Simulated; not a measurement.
**Run report: LaC, single-point calculation**

The run: single-point calculation of LaC (Pm-3m, 2 atoms in the cell). Method and program: DFT PBEsol, scalar-relativistic, plane waves, PAW, no spin polarisation.

The structure was built on a prototype by a generator; it need not be a known phase. It belongs to a series of runs on one base structure; here: volume 16.875 Å³/atom.

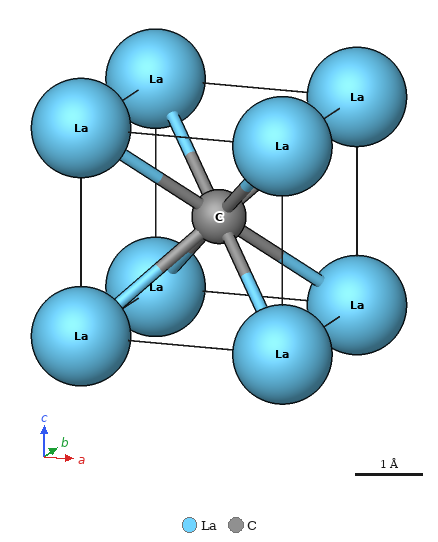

**Figure 1.** The input geometry (ball-and-stick view of the cell of the calculation, seen slightly off an axis). An atom can appear more than once, as a periodic image.

### The input
```yaml
crystal:
  lattice:
    - [3.2316269513, 0.0, 0.0]
    - [0.0, 3.2316269513, 0.0]
    - [0.0, 0.0, 3.2316269513]
  atoms:
    - { symbol: La, position: [0.0, 0.0, 0.0] }
    - { symbol: C, position: [0.5, 0.5, 0.5] }
basis:
  ecutwfc: 420
  ecutrho_ratio: 4
kpoints:
  mp_grid: { grid: [10, 10, 10] }
hamiltonian:
  xc: pbesol
scf:
  occupations: { method: gaussian, width: 0.05 }
output:
  forces: true
  stress: true
  eigenvalues: true
```

Launched with:
```bash
dft run input.yaml --threads 4 --pin off --max-ram 8192MiB --backend cpu --events-out ev --progress --plain --runs-dir out
```

### Log
```
Engine: dft, x86_64-unknown-linux-gnu
Pseudopotentials: kind: paw
Pseudopotential: La, paw, valence charge 11, recommended cutoff 420 eV (normal), La.paw
Pseudopotential: C, paw, valence charge 4, recommended cutoff 420 eV (normal), C.paw
Functional definition: PBEsol
  exchange = pbesol_x
  correlation = pbesol_c
Crystal: 2 atoms, lattice volume = 33.749 Å³
Basis set: ecut = 420 eV, 691 PW (Γ), exchange–correlation on 48×48×48 points (8 copies of the dense FFT grid, shifted against one another)
Bands: 12, of which v1, the nominal top of the filled ones, is band 8 counted from 1 (7 counted from 0)
Symmetry: 48 space group operations
Space group: Pm-3m (ITA 221), of the structure as read, at distance tolerance 3.2e-5 Å
k-points: 56 of 1000
Non-local potential: La, projectors of the file, l = 0: 3, l = 1: 2, l = 2: 2, l = 3: 3
Non-local potential: C, projectors of the file, l = 0: 2, l = 1: 2, l = 2: 1
PAW form: soft (Blöchl's): semilocal exchange-correlation on the pseudo side does not see the compensation charge
PAW frozen core: La, regenerated for the run's functional, and the local potential with it (the file was generated under x = pbe(κ = 0.804, μ = 0.2195149727645171), c = pbe(β = 0.06672455060314922))
PAW frozen core: C, regenerated for the run's functional, and the local potential with it (the file was generated under x = pbe(κ = 0.804, μ = 0.2195149727645171), c = pbe(β = 0.06672455060314922))
PAW one-centre angular grid: La, 590 points (default); XC on 64 Gauss nodes
PAW one-centre angular grid: C, 110 points (default); XC on 64 Gauss nodes
Initial density: superposition of atomic densities (neutral atoms: chi_scale 0, normalization atom), corrected by the library's trained network
Initial wavefunctions: pseudopotential atomic-orbital guess
Functional: x = pbesol(κ = 0.804, μ = 0.12345679012345678), c = pbesol(β = 0.046)
SCF iter   1: F=—  HF=-6406.678415 eV  |F-HF|=—  |Δ(HF+E_count)|=         —  Δρ=1.17e-2  dr2=7.49e-2  ethr=1.77e-3  ⟨swp⟩=4.1  Hψ=3076  notcnv=0
preconditioner: auto → none  [metal: Δε(μ)=0.043 eV  Ē_g=11.393 eV  σ=0.050 eV  W_gap=0.45  n_scr=6 (ndim 8)  ℏωp=23.0 eV  f_vac=0.000  D(μ)=2.34/eV (n_scr^D=26)  sad-step TF]
SCF iter   2: F=—  HF=-6406.662496 eV  |F-HF|=—  |Δ(HF+E_count)|=   1.59e-2  Δρ=2.12e-3  dr2=1.68e-3  ethr=4.99e-4  ⟨swp⟩=2.2  Hψ=1427  notcnv=0  defer=11
SCF iter   3: F=—  HF=-6406.662463 eV  |F-HF|=—  |Δ(HF+E_count)|=   3.38e-5  Δρ=8.07e-4  dr2=1.05e-4  ethr=1.12e-5  ⟨swp⟩=2.0  Hψ=1322  notcnv=0  defer=11
SCF iter   4: F=—  HF=-6406.662554 eV  |F-HF|=—  |Δ(HF+E_count)|=   9.10e-5  Δρ=1.99e-4  dr2=1.23e-5  ethr=7.02e-7  ⟨swp⟩=2.1  Hψ=863  notcnv=0  defer=11
SCF iter   5: F=—  HF=-6406.662538 eV  |F-HF|=—  |Δ(HF+E_count)|=   1.60e-5  Δρ=2.99e-5  dr2=1.33e-7  ethr=8.18e-8  ⟨swp⟩=2.6  Hψ=1024  notcnv=0  defer=11
SCF iter   6: F=-6406.662538 eV  HF=-6406.662538 eV  |F-HF|=1.98e-9  |Δ(HF+E_count)|=   9.84e-8  Δρ=4.15e-6  dr2=5.39e-9  ethr=6.67e-10  ⟨swp⟩=5.8  Hψ=3031  notcnv=0
SCF 1 converged in 6 iterations: F = -6406.662538 eV  dr2 = 5.39e-9
  greatest PAW one-centre occupation: 0.972 electrons in one spin orbital (limit 2), on the La atom at site 0 (counted from 0), in its partial waves of l = 0
SCF converged after 6 iterations
Free energy (F): -6406.662538 eV
Harris-Foulkes:  -6406.662538 eV  (|F-HF|=1.98e-9)
Internal energy: -6406.659683 eV  (E = F + TS)
E sigma→0 (E₀):  -6406.661110 eV
Entropy (-TS):   -0.002855 eV (-1.427 meV/atom)
Fermi energy:    13.758822 eV
--- Per-component energies (eV) ---
  E_band       = 25.016260
  E_kinetic    = 277.711885
  E_local      = -253.458525  (includes V_loc(G=0)·N_el)
  E_nonlocal   = 125.696545
  E_hartree    = 76.620386
  E_xc         = -186.049683
  E_vxc        = -206.631443  (∫ρ·V_xc dr)
  E_paw        = -5424.129207  (= ΣΔE_a)
  E_vpaw       = -71.543531  (= ΣTr[D̂ρ^β])
  E_aug_tail   = 0.000005  (compensation charges beyond the density's cutoff)
  E_ewald      = -1023.241699
  E_core_change = 0.190610  (= ΣΔE_core)
  E_smearing   = -0.002855  (= −TS)
  E_closure    = 0.000000  (closes the sum)
  Σ components = -6406.662538   (vs F -6406.662538, Δ=0.00e0)
--- Forces (eV/Å), atoms counted from 1 ---
  atom   1  La    -0.00000000     0.00000000     0.00000000
  atom   2  C      0.00000000    -0.00000000     0.00000000
  max |Σ_I F_I| component: 2.70e-30 eV/Å
--- Stress (GPa, compression-positive) ---
       -0.081942       0.000000       0.000000
        0.000000      -0.081942       0.000000
        0.000000       0.000000      -0.081942
  P = ⅓ Tr σ = -0.0819 GPa (-0.819 kbar)
--- Band table (eV; the first three rows and the last of 56) ---
  k-point 0: bands = ["-18.3714", "-0.8988", "-0.8988", "-0.8988", "4.1014", "13.0014", "13.0014", "14.5988", "14.5988", "14.5988", "16.7986", "16.7986"]
  k-point 1: bands = ["-18.3400", "-1.2599", "-0.8685", "-0.8685", "4.3629", "13.0809", "13.1371", "14.4809", "14.4809", "14.4824", "16.7518", "16.8075"]
  k-point 2: bands = ["-18.2562", "-2.0642", "-0.7876", "-0.7876", "4.9483", "12.6534", "13.3075", "14.1499", "14.1499", "15.0762", "16.6108", "16.8361"]
  k-point 55: bands = ["-17.3893", "-2.5009", "-2.5009", "-2.5009", "6.0401", "9.6303", "9.6303", "9.6303", "16.9392", "16.9392", "16.9392", "17.4079"]
```

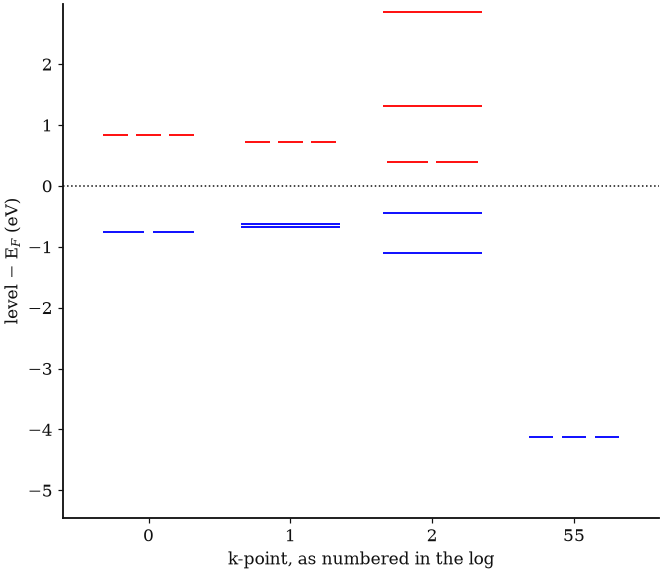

**Figure 2.** Kohn–Sham levels near the Fermi level (dotted) at the few k-points that the log prints; levels within 0.02 eV of each other stand side by side. The system is metallic on the full mesh.

### Summary

- outcome: converged
- space group (tolerance 0.01 Å): Pm-3m (221)
- electrons treated: 15
- free energy: −6406.6625 eV
- Fermi energy: 13.759 eV
- gap on the k-point mesh: none (metallic)
- pressure: −0.08 GPa
- largest force (length of the vector): under 0.001 eV/Å
- hardware: 4 threads of AMD EPYC (Zen 5), 32 GiB of memory available, shared host
- peak memory: 0.39 GiB

Time and hardware: the PBEsol single point behind this (2 atoms in its input) took 0.3 s (wall time) on 4 threads of AMD EPYC 9R45 (Zen 5). The machine was shared, so the time is rough. The program was a development build.
